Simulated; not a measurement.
# 1T-HfO2 on HfC(111): work function and capacitance, part 2 of 6

Aim: how a film of 1T-HfO2 changes the work function of HfC(111), and how thick it looks to a field.

Plane-wave DFT, LDA, built-in PAW.

So far, work function, upper face (eV): step 2 (the bare metal) 4.83.

## 3. Film on the metal, relaxed, 10 atoms, units 1

System of this step: 1 unit of 1T-HfO2 on HfC(111). The cell holds 10 atoms: 5 Hf, 3 C and 2 O. Its edges and angles: a = 3.240 Å, b = 3.240 Å, c = 31.737 Å, α = 90.0°, β = 90.0°, γ = 120.0°. Regions: metal, 7 atoms (4 Hf and 3 C); film, 3 atoms (2 O and 1 Hf). Vacuum lies along c.

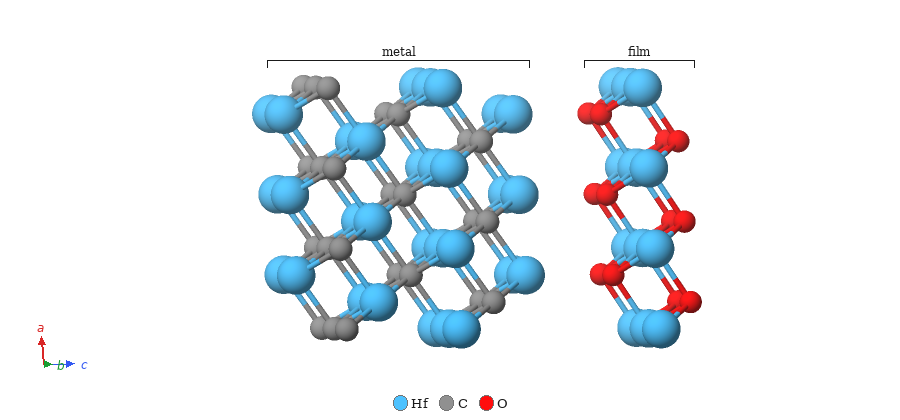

The cell of this step (hafnium blue, carbon grey, oxygen red). 3×2×1 cells are drawn. Some periodic images of atoms are drawn too.

The structure is relaxed first, because levels and dipoles at a surface follow the positions of the outer atoms.

The input, input.yaml:

```yaml
crystal:
  lattice:
    - [3.24, 0.0, 0.0]
    - [-1.62, 2.8059223083, 0.0]
    - [0.0, 0.0, 31.7365149561]
  atoms:
    - { symbol: Hf, position: [0.66666667, 0.33333333, 0.2835850128] }
    - { symbol: C, position: [0.0, 0.0, 0.3262168944] }
    - { symbol: Hf, position: [0.33333333, 0.66666667, 0.3688487759] }
    - { symbol: C, position: [0.66666667, 0.33333333, 0.4114806575] }
    - { symbol: Hf, position: [0.0, 0.0, 0.454112539] }
    - { symbol: C, position: [0.33333333, 0.66666667, 0.4967444206] }
    - { symbol: Hf, position: [0.66666667, 0.33333333, 0.5393763022] }
    - { symbol: O, position: [0.66666667, 0.33333333, 0.6370555843] }
    - { symbol: Hf, position: [0.0, 0.0, 0.6767352858] }
    - { symbol: O, position: [0.33333333, 0.66666667, 0.7164149872] }
kpoints:
  mp_grid: { grid: [12, 12, 1] }
hamiltonian:
  xc: lda
scf:
  occupations: { method: fermi_dirac, width: 0.1 }
  convergence: { dr2_threshold: 1.0e-09 }
efield:
  axis: 3
  dipole_correction: true
  ramp_position: 0.97
  ramp_width: 0.06
relax:
  f_tol: 0.005
  max_steps: 90
  constraints: [{ sites: [0, 1, 2] }]
output:
  write_potential: true
  write_density: true
  volumetric_format: npy
```

On the command line:

```console
dft run input.yaml --threads 4 --pin off --max-ram 8192MiB --backend cpu --events-out ev --progress --plain --runs-dir out
```

Numbers of over 12 decimals in the logs are rounded to 6 here.

Output:

```text
[...]
Crystal: 10 atoms, lattice volume = 288.523 Å³
Basis set: ecut = 420 eV, 5723 PW (Γ)
Bands: 93, of which v1, the nominal top of the filled ones, is band 77 counted from 1 (76 counted from 0)
Symmetry: 6 space group operations
[...]
k-points: 19 of 144 (time reversal used)
[...]
SCF iter   1: F=—  HF=-79231.003593 eV  |F-HF|=—  |Δ(HF+E_count)|=         —  Δρ=1.24e-2  dr2=5.98e0  ethr=1.77e-3  p=-0.091 e·Å  D=-5.70e-2 V/Å  ΔV_dip=1.81 eV  dr2_dipole=2.26e-1  V_vac-E_F(+/−)=6.98/5.17 eV  ⟨swp⟩=6.7  Hψ=6850  notcnv=0  defer=31
[...]
SCF iter  13: F=-79230.736522 eV  HF=-79230.736522 eV  |F-HF|=2.91e-11  |Δ(HF+E_count)|=   1.40e-9  Δρ=2.75e-7  dr2=2.80e-10  ethr=1.00e-12  p=-0.077 e·Å  D=-4.85e-2 V/Å  ΔV_dip=1.54 eV  dr2_dipole=1.77e-11  V_vac-E_F(+/−)=6.22/4.68 eV  ⟨swp⟩=11.8  Hψ=14584  notcnv=0
SCF 1 converged in 13 iterations: F = -79230.736522 eV  dr2 = 2.80e-10
[...]
relax step   1: F+E_penalty+E_count = -79230.73652159 eV  Δ(F+E_penalty+E_count) = +0.000e0 eV  max|allowed force component| = 4.604e0 eV/Å  Δτ_max = 0.0000 Å  (13 SCF iters, accepted)
[...]
SCF iter  12: F=-79231.908761 eV  HF=-79231.908761 eV  |F-HF|=1.91e-9  |Δ(HF+E_count)|=   9.63e-9  Δρ=7.11e-7  dr2=9.83e-10  ethr=1.00e-12  p=0.005 e·Å  D=3.13e-3 V/Å  ΔV_dip=-0.10 eV  dr2_dipole=8.84e-12  V_vac-E_F(+/−)=4.58/4.68 eV  ⟨swp⟩=9.9  Hψ=16130  notcnv=0
SCF 2 converged in 12 iterations: F = -79231.908761 eV  dr2 = 9.83e-10
relax step   2: F+E_penalty+E_count = -79231.90876150 eV  Δ(F+E_penalty+E_count) = -1.172e0 eV  max|allowed force component| = 2.325e0 eV/Å  Δτ_max = 0.1986 Å  (12 SCF iters, accepted)
[...]
SCF iter  13: F=-79232.423877 eV  HF=-79232.423877 eV  |F-HF|=6.98e-10  |Δ(HF+E_count)|=   3.80e-9  Δρ=5.86e-7  dr2=8.92e-10  ethr=1.00e-12  p=0.025 e·Å  D=1.58e-2 V/Å  ΔV_dip=-0.50 eV  dr2_dipole=1.73e-10  V_vac-E_F(+/−)=4.18/4.69 eV  ⟨swp⟩=8.1  Hψ=14436  notcnv=0
SCF 3 converged in 13 iterations: F = -79232.423877 eV  dr2 = 8.92e-10
relax step   3: F+E_penalty+E_count = -79232.42387747 eV  Δ(F+E_penalty+E_count) = -5.151e-1 eV  max|allowed force component| = 6.669e-1 eV/Å  Δτ_max = 0.1938 Å  (13 SCF iters, accepted)
[... from here on, the SCF cycles and remarks between the steps are left out ...]
relax step   4: F+E_penalty+E_count = -79232.46226080 eV  Δ(F+E_penalty+E_count) = -3.838e-2 eV  max|allowed force component| = 3.009e-1 eV/Å  Δτ_max = 0.1947 Å  (13 SCF iters, accepted)
relax step   5: F+E_penalty+E_count = -79232.50765652 eV  Δ(F+E_penalty+E_count) = -4.540e-2 eV  max|allowed force component| = 3.263e-1 eV/Å  Δτ_max = 0.1958 Å  (14 SCF iters, accepted)
relax step   6: F+E_penalty+E_count = -79232.58628752 eV  Δ(F+E_penalty+E_count) = -7.863e-2 eV  max|allowed force component| = 4.217e-1 eV/Å  Δτ_max = 0.1969 Å  (13 SCF iters, accepted)
relax step   7: F+E_penalty+E_count = -79232.73729920 eV  Δ(F+E_penalty+E_count) = -1.510e-1 eV  max|allowed force component| = 5.181e-1 eV/Å  Δτ_max = 0.1951 Å  (12 SCF iters, accepted)
relax step   8: F+E_penalty+E_count = -79232.98309029 eV  Δ(F+E_penalty+E_count) = -2.458e-1 eV  max|allowed force component| = 7.738e-1 eV/Å  Δτ_max = 0.1950 Å  (12 SCF iters, accepted)
relax step   9: F+E_penalty+E_count = -79233.26810256 eV  Δ(F+E_penalty+E_count) = -2.850e-1 eV  max|allowed force component| = 8.359e-1 eV/Å  Δτ_max = 0.1952 Å  (12 SCF iters, accepted)
relax step  10: F+E_penalty+E_count = -79233.45190582 eV  Δ(F+E_penalty+E_count) = -1.838e-1 eV  max|allowed force component| = 6.728e-1 eV/Å  Δτ_max = 0.1948 Å  (11 SCF iters, accepted)
relax step  11: F+E_penalty+E_count = -79233.56004699 eV  Δ(F+E_penalty+E_count) = -1.081e-1 eV  max|allowed force component| = 3.098e-1 eV/Å  Δτ_max = 0.2000 Å  (12 SCF iters, accepted)
relax step  12: F+E_penalty+E_count = -79233.57346422 eV  Δ(F+E_penalty+E_count) = -1.342e-2 eV  max|allowed force component| = 8.736e-2 eV/Å  Δτ_max = 0.0757 Å  (11 SCF iters, accepted)
relax step  13: F+E_penalty+E_count = -79233.57405831 eV  Δ(F+E_penalty+E_count) = -5.941e-4 eV  max|allowed force component| = 1.681e-2 eV/Å  Δτ_max = 0.0139 Å  (8 SCF iters, accepted)
SCF iter   1: F=—  HF=-79233.574101 eV  |F-HF|=—  |Δ(HF+E_count)|=         —  Δρ=8.95e-5  dr2=1.29e-4  ethr=8.89e-7  p=0.024 e·Å  D=1.49e-2 V/Å  ΔV_dip=-0.47 eV  dr2_dipole=4.84e-5  V_vac-E_F(+/−)=4.20/4.67 eV  ⟨swp⟩=2.0  Hψ=2682  notcnv=0  defer=72
[...]
SCF iter   7: F=-79233.574074 eV  HF=-79233.574074 eV  |F-HF|=7.71e-10  |Δ(HF+E_count)|=   1.59e-9  Δρ=2.85e-7  dr2=8.27e-10  ethr=1.00e-12  p=0.024 e·Å  D=1.49e-2 V/Å  ΔV_dip=-0.47 eV  dr2_dipole=1.11e-11  V_vac-E_F(+/−)=4.20/4.67 eV  ⟨swp⟩=8.4  Hψ=14354  notcnv=0
SCF 14 converged in 7 iterations: F = -79233.574074 eV  dr2 = 8.27e-10
relax step  14: F+E_penalty+E_count = -79233.57407384 eV  Δ(F+E_penalty+E_count) = -1.554e-5 eV  max|allowed force component| = 1.218e-3 eV/Å  Δτ_max = 0.0016 Å  (7 SCF iters, accepted)
NSCF: frozen V_eff on 19 k-points
[...]
SCF converged after 7 iterations
Free energy (F): -79233.574074 eV
[...]
Internal energy: -79233.426877 eV  (E = F + TS)
E sigma→0 (E₀):  -79233.500475 eV
Entropy (-TS):   -0.147197 eV (-14.720 meV/atom)
Fermi energy:    6.504056 eV
Dipole field:    D = 0.014872 V/Å  (p = 0.023712 e·Å, saw-weighted, corrected)
Work function:   Φ+ = 4.2012 eV   Φ− = 4.6732 eV
[...]
--- Forces (eV/Å), atoms counted from 1 ---
  atom   1  Hf     0.00000000     0.00000000     2.32632903
  atom   2  C     -0.00000000    -0.00000000    -1.63752445
  atom   3  Hf    -0.00000000     0.00000000    -0.68841297
  atom   4  C     -0.00000000     0.00000000    -0.00042506
  atom   5  Hf     0.00000000    -0.00000000    -0.00050756
  atom   6  C     -0.00000000     0.00000000    -0.00065817
  atom   7  Hf     0.00000000    -0.00000000     0.00022095
  atom   8  O      0.00000000    -0.00000000     0.00099289
  atom   9  Hf    -0.00000000     0.00000000    -0.00121842
  atom  10  O     -0.00000000     0.00000000     0.00073976
  max |Σ_I F_I| component: 4.64e-4 eV/Å
--- Band table (eV; the first three rows and the last of 19) ---
  k-point 0: bands = [... 73 lower, 5.4944, 5.4944, 5.8472, 6.7705, 7.5829, 7.5829, 7.6344, 7.6813, ... 12 higher]
  k-point 1: bands = [... 73 lower, 4.9818, 5.4158, 5.9053, 6.8107, 7.1189, 7.6329, 7.7310, 7.7738, ... 12 higher]
  k-point 2: bands = [... 73 lower, 4.4278, 5.2283, 5.8162, 6.3683, 6.7206, 7.4349, 7.6574, 8.1441, ... 12 higher]
  k-point 18: bands = [... 73 lower, 3.7098, 3.9547, 5.9887, 6.5206, 6.9101, 7.4060, 8.2403, 8.6080, ... 12 higher]
--- Relaxed structure (14 steps of the walk, 14 accepted, 0 SCFs on fresh bases) ---
  F+E_penalty+E_count = -79233.57407384 eV   max|allowed force component| = 1.218e-3 eV/Å
  atoms:
    - { symbol: Hf, position: [0.666667, 0.333333, 0.2835850128] }
    - { symbol: C, position: [-3.071617083324195e-17, 1.1102230308290111e-17, 0.326217] }
    - { symbol: Hf, position: [0.333333, 0.666667, 0.3688487759] }
    - { symbol: C, position: [0.666667, 0.333333, 0.410260] }
    - { symbol: Hf, position: [-3.888144262385115e-17, 1.1102230308289828e-17, 0.449608] }
    - { symbol: C, position: [0.333333, 0.666667, 0.495042] }
    - { symbol: Hf, position: [0.666667, 0.333333, 0.531063] }
    - { symbol: O, position: [0.666667, 0.333333, 0.597005] }
    - { symbol: Hf, position: [-1.2121772181776693e-16, 1.1102230308292615e-17, 0.626803] }
    - { symbol: O, position: [0.333333, 0.666667, 0.655432] }
```

The job ended after 11 min (4 threads of AMD EPYC (Zen 3), shared host; peak memory 1.1 GiB).

Step by step:

| step | energy less that of the first step (eV) | largest force component (eV/Å) |
| --- | --- | --- |
| 1 | 0.0000 | 4.6044 |
| 2 | -1.1722 | 2.3254 |
| 3 | -1.6874 | 0.6669 |
| 4 | -1.7257 | 0.3009 |
| 5 | -1.7711 | 0.3263 |
| 6 | -1.8498 | 0.4217 |
| 7 | -2.0008 | 0.5181 |
| 8 | -2.2466 | 0.7738 |
| 9 | -2.5316 | 0.8359 |
| 10 | -2.7154 | 0.6728 |
| 11 | -2.8235 | 0.3098 |
| 12 | -2.8369 | 0.0874 |
| 13 | -2.8375 | 0.0168 |
| 14 | -2.8376 | 0.0012 |

Forces are held to the 6 operations that the run works with; a distortion that breaks them can't arise in this run.

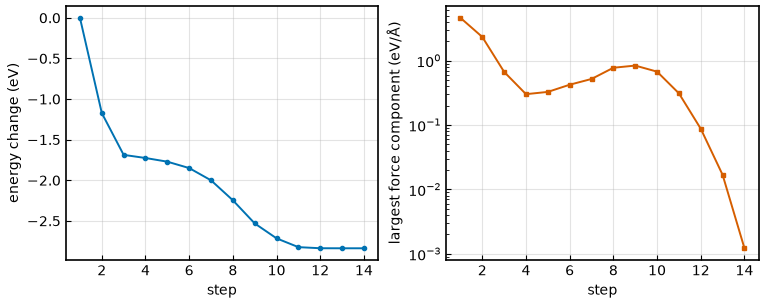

Energy and largest force along the relaxation.

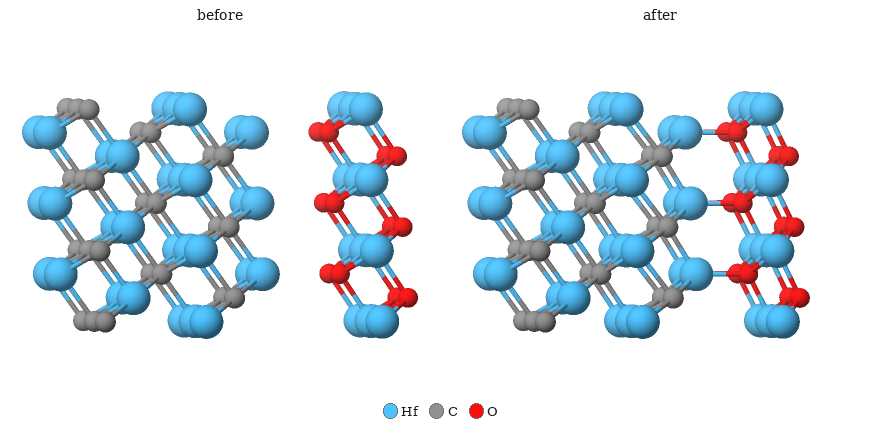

The structure before and after the relaxation, drawn at the same scale.

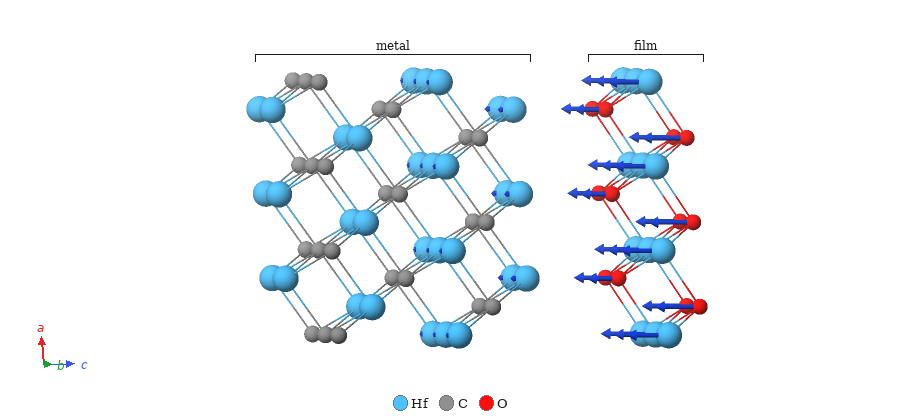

Displacements in the relaxation, scaled; the longest in the cell stands for 1.94 Å. 3×2×1 cells are drawn. Some periodic images of atoms are drawn too.

The atoms that moved most (Å):

| atom | dx | dy | dz | length |
| --- | --- | --- | --- | --- |
| O10 | 0.000 | 0.000 | -1.935 | 1.935 |
| Hf9 | 0.000 | 0.000 | -1.585 | 1.585 |
| O8 | 0.000 | 0.000 | -1.271 | 1.271 |
| Hf7 | 0.000 | 0.000 | -0.264 | 0.264 |
| Hf5 | 0.000 | 0.000 | -0.143 | 0.143 |
| C6 | 0.000 | 0.000 | -0.054 | 0.054 |
| C4 | 0.000 | 0.000 | -0.039 | 0.039 |

This step gave:

```
energy at zero smearing        : -79233.5005 eV
work function, upper face      : 4.201 eV
work function, lower face      : 4.673 eV
dipole along the normal        : 0.02371 e·Å
step between the vacuum levels : -0.4720 eV
```

Running mean over 2.706 and then 5.419 Å of the planar mean; the ramp of the sawtooth is left out. Table of electron's electrostatic potential energy less the Fermi level by z:

| z (Å) | electron's electrostatic potential energy less the Fermi level (eV) |
| --- | --- |
| 4 | 4.55 |
| 6 | 2.18 |
| 8 | -2.69 |
| 10 | -7.34 |
| 12 | -9.02 |
| 14 | -9.22 |
| 16 | -8.68 |
| 18 | -9.08 |
| 20 | -6.26 |
| 22 | -1.78 |
| 24 | 3.23 |
| 26 | 4.20 |
| 28 | 4.21 |

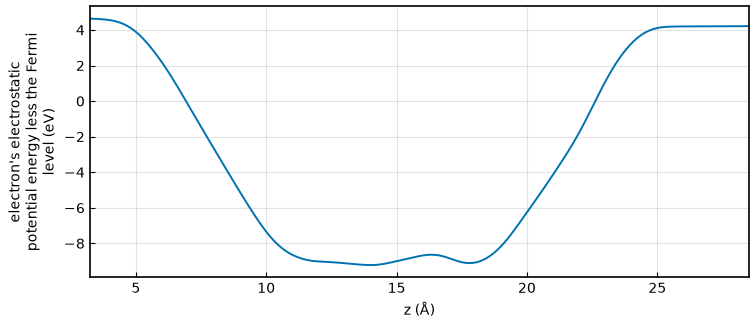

Electron's electrostatic potential energy less the Fermi level against z.

The relaxation took 14 steps and lowered the energy by 2.8 eV; the largest force on the free atoms ends at 0.0012 eV/Å.

The work function is now 4.20 eV, -0.63 eV from the bare metal.

## 4. Atoms held, 10 atoms, units 1, field 0.1 V/Å

A sawtooth potential applies the field, turning back in the middle of the vacuum. With the dipole correction the typed value is the field outside the slab. The induced dipole is small, so the SCF threshold is tight.

The input, input.yaml:

```yaml
crystal:
  lattice:
    - [3.24, 0.0, 0.0]
    - [-1.62, 2.8059223083, 0.0]
    - [0.0, 0.0, 31.7365149561]
  atoms:
    - { symbol: Hf, position: [0.6666666667, 0.3333333333, 0.2835850128] }
    - { symbol: C, position: [0.0, 0.0, 0.3262168944] }
    - { symbol: Hf, position: [0.3333333333, 0.6666666667, 0.3688487759] }
    - { symbol: C, position: [0.6666666667, 0.3333333333, 0.410260024] }
    - { symbol: Hf, position: [0.0, 0.0, 0.4496075115] }
    - { symbol: C, position: [0.3333333333, 0.6666666667, 0.4950424804] }
    - { symbol: Hf, position: [0.6666666667, 0.3333333333, 0.5310630685] }
    - { symbol: O, position: [0.6666666667, 0.3333333333, 0.597004511] }
    - { symbol: Hf, position: [0.0, 0.0, 0.6268028424] }
    - { symbol: O, position: [0.3333333333, 0.6666666667, 0.6554320935] }
kpoints:
  mp_grid: { grid: [12, 12, 1] }
hamiltonian:
  xc: lda
scf:
  occupations: { method: fermi_dirac, width: 0.1 }
  convergence: { dr2_threshold: 1.0e-10 }
efield:
  axis: 3
  dipole_correction: true
  ramp_position: 0.8931
  ramp_width: 0.1243
  amplitude: 0.1
output:
  write_potential: true
  write_density: true
  volumetric_format: npy
```

Output:

```text
[...]
Crystal: 10 atoms, lattice volume = 288.523 Å³
Basis set: ecut = 420 eV, 5723 PW (Γ)
Bands: 93, of which v1, the nominal top of the filled ones, is band 77 counted from 1 (76 counted from 0)
Symmetry: 6 space group operations
[...]
k-points: 19 of 144 (time reversal used)
[...]
SCF iter   1: F=—  HF=-79247.111978 eV  |F-HF|=—  |Δ(HF+E_count)|=         —  Δρ=1.01e-1  dr2=1.06e2  ethr=3.10e-3  p=0.073 e·Å  D=4.58e-2 V/Å  ΔV_dip=-1.45 eV  dr2_dipole=2.29e0  V_vac-E_F(+/−)=8.31/7.06 eV  ⟨swp⟩=6.4  Hψ=6857  notcnv=0  defer=31
[...]
SCF iter  18: F=-79233.580100 eV  HF=-79233.580100 eV  |F-HF|=2.18e-10  |Δ(HF+E_count)|=  5.09e-10  Δρ=5.08e-8  dr2=1.75e-11  ethr=1.00e-12  p=0.097 e·Å  D=6.07e-2 V/Å  ΔV_dip=-1.93 eV  dr2_dipole=1.73e-12  V_vac-E_F(+/−)=4.83/4.05 eV  ⟨swp⟩=18.7  Hψ=8438  notcnv=0
SCF 1 converged in 18 iterations: F = -79233.580100 eV  dr2 = 1.75e-11
[...]
SCF converged after 18 iterations
Free energy (F): -79233.580100 eV
[...]
Internal energy: -79233.432659 eV  (E = F + TS)
E sigma→0 (E₀):  -79233.506380 eV
Entropy (-TS):   -0.147441 eV (-14.744 meV/atom)
Fermi energy:    6.459756 eV
Dipole field:    D = 0.060725 V/Å  (p = 0.096824 e·Å, saw-weighted, corrected)
Work function:   not extracted (applied field tilts the vacuum); planar V_es + V_field profile in the machine report
[...]
--- Band table (eV; the first three rows and the last of 19) ---
  k-point 0: bands = [... 73 lower, 5.4499, 5.4499, 5.7879, 6.7246, 7.5405, 7.5405, 7.5962, 7.6427, ... 12 higher]
  k-point 1: bands = [... 73 lower, 4.9368, 5.3713, 5.8480, 6.7650, 7.0739, 7.5965, 7.6890, 7.7306, ... 12 higher]
  k-point 2: bands = [... 73 lower, 4.3833, 5.1837, 5.7634, 6.3223, 6.6759, 7.3890, 7.6196, 8.1042, ... 12 higher]
  k-point 18: bands = [... 73 lower, 3.6655, 3.9097, 5.9463, 6.4762, 6.8653, 7.3614, 8.2044, 8.5729, ... 12 higher]
```

It took 89 s on 4 threads; peak memory 1.2 GiB; 5 min of CPU time.

Reading the cycles: dr2 is the Hartree energy of the density residual (eV), the measure of convergence; HF is the Harris–Foulkes estimate of the energy, which meets the free energy F at convergence.

This step gave:

```yaml
energy_at_zero_smearing: -79233.5064 eV
dipole_along_the_normal: 0.09682 e·Å
```

The dipole is 0.0968 e·Å.

## 5. Single point, 10 atoms, units 1, field -0.1 V/Å

Edit input.yaml of step 4 so:

```diff
@@ -28,3 +28,3 @@
   ramp_width: 0.1243
-  amplitude: 0.1
+  amplitude: -0.1
 output:
```

Output:

```text
[...]
Crystal: 10 atoms, lattice volume = 288.523 Å³
Basis set: ecut = 420 eV, 5723 PW (Γ)
Bands: 93, of which v1, the nominal top of the filled ones, is band 77 counted from 1 (76 counted from 0)
Symmetry: 6 space group operations
[...]
k-points: 19 of 144 (time reversal used)
[...]
SCF iter   1: F=—  HF=-79247.146235 eV  |F-HF|=—  |Δ(HF+E_count)|=         —  Δρ=1.01e-1  dr2=1.07e2  ethr=3.10e-3  p=-0.073 e·Å  D=-4.59e-2 V/Å  ΔV_dip=1.46 eV  dr2_dipole=2.16e0  V_vac-E_F(+/−)=7.07/8.34 eV  ⟨swp⟩=6.4  Hψ=6862  notcnv=0  defer=31
[...]
SCF iter  18: F=-79233.575352 eV  HF=-79233.575352 eV  |F-HF|=4.37e-10  |Δ(HF+E_count)|=  4.95e-10  Δρ=1.13e-7  dr2=5.61e-11  ethr=1.00e-12  p=-0.049 e·Å  D=-3.09e-2 V/Å  ΔV_dip=0.98 eV  dr2_dipole=5.45e-13  V_vac-E_F(+/−)=3.50/5.25 eV  ⟨swp⟩=19.7  Hψ=8874  notcnv=0
SCF 1 converged in 18 iterations: F = -79233.575352 eV  dr2 = 5.61e-11
[...]
SCF converged after 18 iterations
Free energy (F): -79233.575352 eV
[...]
Internal energy: -79233.428407 eV  (E = F + TS)
E sigma→0 (E₀):  -79233.501879 eV
Entropy (-TS):   -0.146945 eV (-14.695 meV/atom)
Fermi energy:    6.505118 eV
Dipole field:    D = -0.030905 V/Å  (p = -0.049277 e·Å, saw-weighted, corrected)
Work function:   not extracted (applied field tilts the vacuum); planar V_es + V_field profile in the machine report
[...]
--- Band table (eV; the first three rows and the last of 19) ---
  k-point 0: bands = [... 73 lower, 5.4956, 5.4956, 5.8631, 6.7731, 7.5818, 7.5818, 7.6288, 7.6770, ... 12 higher]
  k-point 1: bands = [... 73 lower, 4.9835, 5.4170, 5.9194, 6.8130, 7.1205, 7.6262, 7.7296, 7.7736, ... 12 higher]
  k-point 2: bands = [... 73 lower, 4.4291, 5.2296, 5.8256, 6.3710, 6.7221, 7.4372, 7.6522, 8.1407, ... 12 higher]
  k-point 18: bands = [... 73 lower, 3.7108, 3.9564, 5.9879, 6.5218, 6.9116, 7.4073, 8.2329, 8.5999, ... 12 higher]
```

Elapsed: 71 s, on 4 threads; peak memory 1.2 GiB.

This step gave:

```yaml
energy_at_zero_smearing: -79233.5019 eV
dipole_along_the_normal: -0.04928 e·Å
```

The dipole is -0.0493 e·Å.

(Continued in part 3 of 6.)

[Logs are printed without paths, hosts, clocks, repeated set-up lines and the standing remarks that a program may print on its own settings, such as how far it seeks lower states.]

[Hosts, paths, dates, database ids (printed as entryN), source tags and the programs' standing remarks are cut or masked in the printed files.]

[Maps of the electrostatic potential energy from the program leave out the sawtooth potential of an applied field or a dipole correction, so their vacuum need not be flat; planar profiles and work functions include it.]
